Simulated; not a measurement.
# Yb₃Ag₃F: 6 runs along one coordinate

System: Yb₃Ag₃F (slab, 7 atoms in the cell).
Method: DFT PBE, scalar-relativistic, plane waves, PAW, no spin polarisation.

The 6 runs differ only in the geometry, by a shift of atoms along one path in a fixed cell. The shift s is measured from run 4: F7 moves along the Cartesian direction (0.00, 0.00, 1.00).

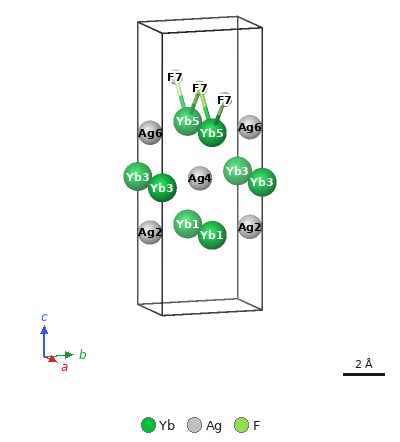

Figure 1. The structure of run 4 (ball-and-stick view of the cell of the calculation, with the vacuum cut short, seen slightly off an axis; neighbours outside the cell are drawn fainter; atoms are numbered from 1 in the order of the input).

**Input of run 4**
```yaml
crystal:
  lattice:
    - [3.6660085416, 0.0, 0.0]
    - [0.0, 5.1845189993, 0.0]
    - [0.0, 0.0, 24.1845189993]
  atoms:
    - { symbol: Yb, position: [0.0, 0.5, 0.3514645051] }
    - { symbol: Ag, position: [0.5, 0.0, 0.3514645051] }
    - { symbol: Yb, position: [0.0, 0.0, 0.4547978374] }
    - { symbol: Ag, position: [0.5, 0.5, 0.4568735556] }
    - { symbol: Yb, position: [0.0, 0.5, 0.5623080766] }
    - { symbol: Ag, position: [0.5, 0.0, 0.5562944833] }
    - { symbol: F, position: [0.5, 0.5, 0.6421111936] }
basis:
  ecutwfc: 420
kpoints:
  mp_grid: { grid: [8, 6, 1] }
hamiltonian:
  xc: pbe
scf:
  occupations: { method: gaussian, width: 0.1 }
output:
  forces: true
  eigenvalues: true
  write_density: true
  write_potential: true
  elf: true
  volumetric_format: npy
efield:
  axis: 3
  dipole_correction: true
  ramp_width: 0.04
```

Command:
```bash
dft run input.yaml --threads 4 --pin off --max-ram 10240MiB --backend cpu --events-out ev --progress --plain --runs-dir out
```

Run 3 differs from it as follows:
```diff
-    - { symbol: F, position: [0.5, 0.5, 0.6421111936] }
+    - { symbol: F, position: [0.5, 0.5, 0.6255716875] }
```

**Results, with one run withheld**

| run | shift s of F7 (Å) | free energy per atom, from the lowest run given (meV) | force along the path (eV/Å) |
| --- | --- | --- | --- |
| 1 | −1.2500 | 103.89 | 3.680 |
| 2 | −1.0000 | 0.00 | 2.065 |
| 3 | −0.4000 | ? | ? |
| 4 | 0.0000 | 119.74 | −2.746 |
| 5 | 0.5000 | 329.89 | −2.911 |
| 6 | 2.3000 | 718.37 | −0.582 |

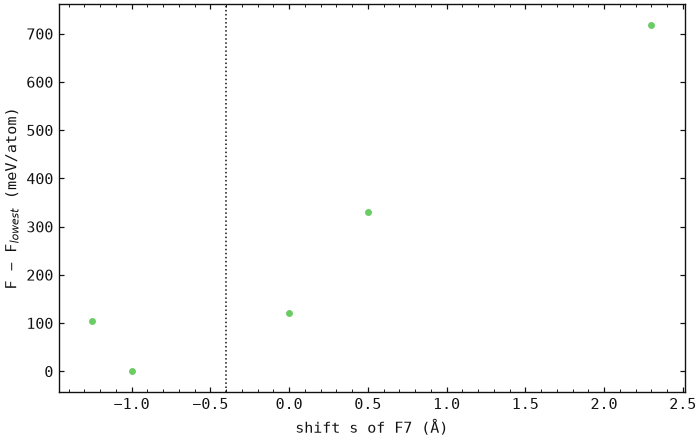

Figure 2. Free energy per atom of the runs given; the dotted line marks run 3.

Estimate the energy of run 3 from the others.

A cubic polynomial in the coordinate, fitted to the 5 runs given, misses them by at most 6.12 meV per atom. With x = s − 0.1100, it reads F = 157.73 + 409.77 x + 139.7 x² − 95.867 x³ (meV per atom). At run 3 it gives −2.20 meV per atom, and the run itself gives −8.21. The slope of the fit gives a force −dF/ds of −1.347 eV/Å along the path (summed over the atoms that move), and the printed forces give −1.563 eV/Å. The fit has its minimum at s = −0.6930 Å. So low a polynomial doesn't follow these energies more closely.

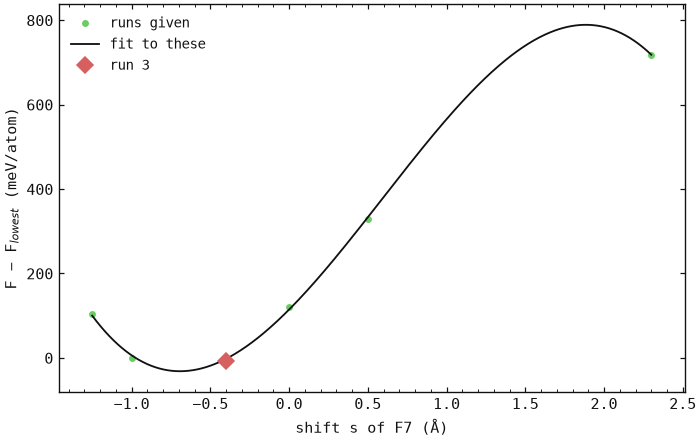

Figure 3. The fit and the withheld run.

**Output, shortened to warnings, some set-up lines, iterations and results (run 3)**
```
WARN: The output density's exchange-correlation potential varies sharply where the density is thin. Do not read a vacuum level from v_tot or v_xc, or from such a field of the output density. On a cell that repeats whose density bears no net charge and no dipole along the vacuum's axis use v_es (v_loc + v_h of the components); under efield.dipole_correction with no amplitude use v_es + v_field, …
Basis set: ecut = 420 eV, 8985 PW (Γ), exchange–correlation on 50×72×324 points (8 copies of the dense FFT grid, shifted against one another)
Symmetry: 4 space group operations
k-points: 20 of 48
Initial density: superposition of atomic densities (neutral atoms: chi_scale 0, normalization atom), corrected by the library's trained network
[...]
SCF iter   1: F=—  HF=-64967.466072 eV  |F-HF|=—  |Δ(HF+E_count)|=         —  Δρ=7.92e-3  dr2=3.13e-1  ethr=1.77e-3  p=-0.238 e·Å  D=-9.38e-2 V/Å  ΔV_dip=2.27 eV  …
SCF iter   2: F=—  HF=-64968.049519 eV  |F-HF|=—  |Δ(HF+E_count)|=   5.83e-1  Δρ=9.10e-2  dr2=5.01e1  ethr=2.30e-4  p=-0.242 e·Å  D=-9.53e-2 V/Å  ΔV_dip=2.30 eV  …
SCF iter   3: F=—  HF=-64967.458077 eV  |F-HF|=—  |Δ(HF+E_count)|=   5.91e-1  Δρ=6.59e-3  dr2=3.98e-1  ethr=2.30e-4  p=-0.239 e·Å  D=-9.42e-2 V/Å  ΔV_dip=2.28 eV  …
SCF iter   4: F=—  HF=-64967.453473 eV  |F-HF|=—  |Δ(HF+E_count)|=   4.60e-3  Δρ=5.56e-3  dr2=2.10e-1  ethr=2.30e-4  p=-0.239 e·Å  D=-9.43e-2 V/Å  ΔV_dip=2.28 eV  …
SCF iter   5: F=—  HF=-64967.444564 eV  |F-HF|=—  |Δ(HF+E_count)|=   8.91e-3  Δρ=4.58e-3  dr2=1.55e-1  ethr=1.54e-4  p=-0.240 e·Å  D=-9.45e-2 V/Å  ΔV_dip=2.28 eV  …
[... 11 lines ...]
SCF iter  17: F=—  HF=-64967.429271 eV  |F-HF|=—  |Δ(HF+E_count)|=   4.90e-8  Δρ=1.59e-5  dr2=1.59e-6  ethr=2.24e-10  p=-0.242 e·Å  D=-9.53e-2 V/Å  ΔV_dip=2.30 eV  …
SCF iter  18: F=—  HF=-64967.429271 eV  |F-HF|=—  |Δ(HF+E_count)|=   5.91e-8  Δρ=2.52e-5  dr2=4.71e-6  ethr=2.24e-10  p=-0.242 e·Å  D=-9.53e-2 V/Å  ΔV_dip=2.30 eV  …
SCF iter  19: F=—  HF=-64967.429271 eV  |F-HF|=—  |Δ(HF+E_count)|=   6.57e-8  Δρ=1.44e-5  dr2=1.63e-6  ethr=2.24e-10  p=-0.242 e·Å  D=-9.53e-2 V/Å  ΔV_dip=2.30 eV  …
SCF iter  20: F=-64967.429271 eV  HF=-64967.429271 eV  |F-HF|=6.37e-8  |Δ(HF+E_count)|=   4.70e-8  Δρ=1.59e-6  dr2=1.53e-8  ethr=7.35e-11  p=-0.242 e·Å  D=-9.53e-2 V/Å  …
SCF 1 converged in 20 iterations: F = -64967.429271 eV  dr2 = 1.53e-8
WARN: The output density's exchange-correlation potential varies sharply where the density is thin. Do not read a vacuum level from v_tot or v_xc, or from such a field of the output density. On a cell that repeats whose density bears no net charge and no dipole along the vacuum's axis use v_es …
SCF converged after 20 iterations
Free energy (F): -64967.429271 eV
Harris-Foulkes:  -64967.429271 eV  (|F-HF|=6.37e-8)
Internal energy: -64967.392592 eV  (E = F + TS)
E sigma→0 (E₀):  -64967.410931 eV
Entropy (-TS):   -0.036678 eV (-5.240 meV/atom)
Fermi energy:    1.650255 eV
Dipole field:    D = -0.095318 V/Å  (p = -0.242133 e·Å, saw-weighted, corrected)
Work function:   Φ+ = 5.5282 eV   Φ− = 3.2229 eV
[...]
```

The program warns: the exchange-correlation potential is rough where the density is thin.

Cost: 6 timed runs behind this (PBE single point; inputs of 7 atoms) took 39 to 57 s of wall time each (median 41 s), on 4 threads of Arm Neoverse V1. The hosts were shared, so the times are rough. The program was a development build.
